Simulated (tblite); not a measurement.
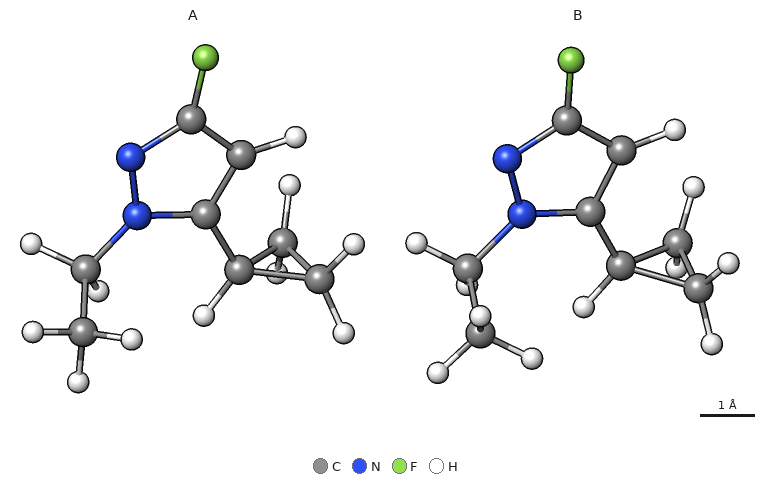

Two geometries of C8H11FN2, drawn at one scale. One is the start of a relaxation, the other its converged end. The picture is a ball-and-stick view, seen at a tilt.

The calculation used tblite, GFN2-xTB geometry optimisation, gas phase. 

Question: Which of the two is the end point?

Answer: Structure B is the relaxed one. The atom that moves furthest after the best rigid fit is an H atom (1.25 Å). By element the largest moves are H 1.25 Å, F 0.36 Å, C 0.25 Å, N 0.18 Å. Among the contacts that change: C–H 1.130 → 1.079 Å, C–C 1.511 → 1.466 Å, C–C 1.498 → 1.527 Å, C–N 1.412 → 1.439 Å. Among the angles between lasting bonds that change: C–N–N 128.9° → 118.6°, N–C–F 128.5° → 121.2°, C–C–H 110.4° → 116.7°. Groups turn about C–C by about 45°. Over 136 geometry steps the energy falls by 18.8 kcal/mol.

The GFN2-xTB geometry optimisation behind this (22 atoms in its input) took 1.9 s on one thread of Intel Xeon Platinum 8488C, with a peak memory of 0.18 GiB. The host was shared, so the time is rough.
